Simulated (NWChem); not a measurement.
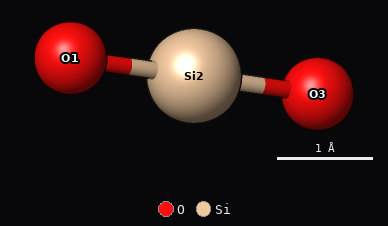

**Figure 1.** The structure as given in the input (ball-and-stick view, seen at a tilt; atoms are numbered from 1 in the order of the input). Bond lengths as drawn: O–Si 1.51 Å.

## SiO2 (charge +1): single-point calculation

The run: single-point calculation of SiO2, charge +1, multiplicity 2. Method and program: HF/cc-pVTZ, UHF (NWChem 7.3.0).

The run did not end well. The geometry is that of the parent species in another charge or spin state. The geometry comes from this level: PBE0-D4/def2-TZVP.

**Input file**
```
start geom
memory total 2200 mb
charge 1
geometry noautosym nocenter noautoz
 O      0.697730     1.229600     0.518760
 Si    -0.000010     0.000000     0.000000
 O     -0.697730    -1.229610    -0.518760
end
basis spherical bse
 * library cc-pVTZ
end
scf
 doublet
 uhf
 thresh 1e-08
 maxiter 80
end
task scf
```

Machine: 1 thread of Intel Xeon @ 2.50GHz (Skylake/Cascade Lake), 12 GiB of memory available, shared host.

Launched with:
```bash
nwchem geom.nw > geom.out
```

**What the program printed**
```
Northwest Computational Chemistry Package (NWChem) 7.3.0
             --------------------------------------------------------

           Job information
           ---------------

    nwchem branch   = 7.3.0
    use scalapack   = T
    input           = geom.nw
    prefix          = geom.
    data base       = ./geom.db
    status          = startup
    nproc           =        1

           Memory information
           ------------------

    heap     =     72089600 doubles =      550.0 Mbytes
    stack    =     72089597 doubles =      550.0 Mbytes
    global   =    144179200 doubles =     1100.0 Mbytes (distinct from heap & stack)
    total    =    288358397 doubles =     2200.0 Mbytes
    verify   = yes
    hardfail = no

           Directory information
           ---------------------

  0 permanent = .
  0 scratch   = .

                                NWChem Input Module
                                -------------------

 Scaling coordinates for geometry "geometry" by  1.889725989
 (inverse scale =  0.529177249)

                             Geometry "geometry" -> ""
                             -------------------------

 Output coordinates in angstroms (scale by  1.889725989 to convert to a.u.)

  No.       Tag          Charge          X              Y              Z
 ---- ---------------- ---------- -------------- -------------- --------------
    1 O                    8.0000     0.69773000     1.22960000     0.51876000
    2 Si                  14.0000    -0.00001000     0.00000000     0.00000000
    3 O                    8.0000    -0.69773000    -1.22961000    -0.51876000

      Atomic Mass
      -----------

      O                 15.994910
      Si                27.976930

 Effective nuclear repulsion energy (a.u.)      89.9564454639

            Nuclear Dipole moment (a.u.)
            ----------------------------
        X                 Y               Z
 ---------------- ---------------- ----------------
    -0.0002645616    -0.0001511781     0.0000000000

            XYZ format geometry
            -------------------
     3
 geometry
 O                     0.69773000     1.22960000     0.51876000
 Si                   -0.00001000     0.00000000     0.00000000
 O                    -0.69773000    -1.22961000    -0.51876000

 ==============================================================================
                                internuclear distances
 ------------------------------------------------------------------------------
       center one      |      center two      | atomic units |  angstroms
 ------------------------------------------------------------------------------
    2 Si               |   1 O                |     2.84582  |     1.50594
    3 O                |   2 Si               |     2.84582  |     1.50594
 ------------------------------------------------------------------------------
                         number of included internuclear distances:          2
 ==============================================================================

 ==============================================================================
                                 internuclear angles
 ------------------------------------------------------------------------------
        center 1       |       center 2       |       center 3       |  degrees
 ------------------------------------------------------------------------------
    1 O                |   2 Si               |   3 O                |   180.00
 ------------------------------------------------------------------------------
                            number of included internuclear angles:          1
 ==============================================================================

 Summary of "ao basis" -> "" (spherical)
 ------------------------------------------------------------------------------
       Tag                 Description            Shells   Functions and Types
 ---------------- ------------------------------  ------  ---------------------
 *                          cc-pVTZ                   on all atoms

                      Basis "ao basis" -> "ao basis" (spherical)
                      -----
  [basis functions not shown]

 Summary of "ao basis" -> "ao basis" (spherical)
 ------------------------------------------------------------------------------
       Tag                 Description            Shells   Functions and Types
 ---------------- ------------------------------  ------  ---------------------
 O                          cc-pVTZ                 10       30   4s3p2d1f
 Si                         cc-pVTZ                 12       34   5s4p2d1f

                                 NWChem SCF Module
                                 -----------------

  ao basis        = "ao basis"
  functions       =    94
  atoms           =     3
  alpha electrons =    15
  beta  electrons =    14
  charge          =   1.00
  wavefunction    = UHF
  input vectors   = atomic
  output vectors  = ./geom.movecs
  use symmetry    = F
  symmetry adapt  = F

 Summary of "ao basis" -> "ao basis" (spherical)
 ------------------------------------------------------------------------------
       Tag                 Description            Shells   Functions and Types
 ---------------- ------------------------------  ------  ---------------------
 O                          cc-pVTZ                 10       30   4s3p2d1f
 Si                         cc-pVTZ                 12       34   5s4p2d1f

 Forming initial guess at       0.1s

      Superposition of Atomic Density Guess
      -------------------------------------

 Sum of atomic energies:        -438.40230396

 Renormalizing density from      30.00 to     29

      Non-variational initial energy
      ------------------------------

 Total energy =    -429.385613
 1-e energy   =    -759.136685
 2-e energy   =     239.794626
 HOMO         =      -0.900200
 LUMO         =      -0.514970

 Starting SCF solution at       2.5s

 ----------------------------------------------
         Quadratically convergent UHF

 Convergence threshold     :          1.000E-08
 Maximum no. of iterations :           80
 Integral*density screening:          1.000E-10
 ----------------------------------------------

              iter       energy          gnorm     gmax       time
             ----- ------------------- --------- --------- --------
                 1     -438.0955410763  1.49D+00  3.52D-01      6.8
                 2     -438.2676153700  3.97D-01  9.12D-02     15.4
                 3     -438.3029130797  4.58D-02  2.06D-02     34.9
                 4     -438.3036589280  1.16D-03  3.31D-04     53.3
  ga_iter_lsolve: convergence stagnant ... aborting solve
                 5     -438.3036595079  2.47D-06  1.23D-06     89.7
  ga_iter_lsolve: convergence stagnant ... aborting solve

 Disabled NR: increased maxiter to  90

                 6     -438.3036595080  2.68D-05  1.10D-05    150.6
                 7     -438.3038795649  3.14D-02  8.63D-03    229.5
```

**What the run reported**

- outcome: stopped at the time limit
- basis functions: 94
- wall time: 3.9 min
- peak memory: 0.1 GiB

**Diagnosis**

The run was cut off by its time limit, so the output is incomplete.
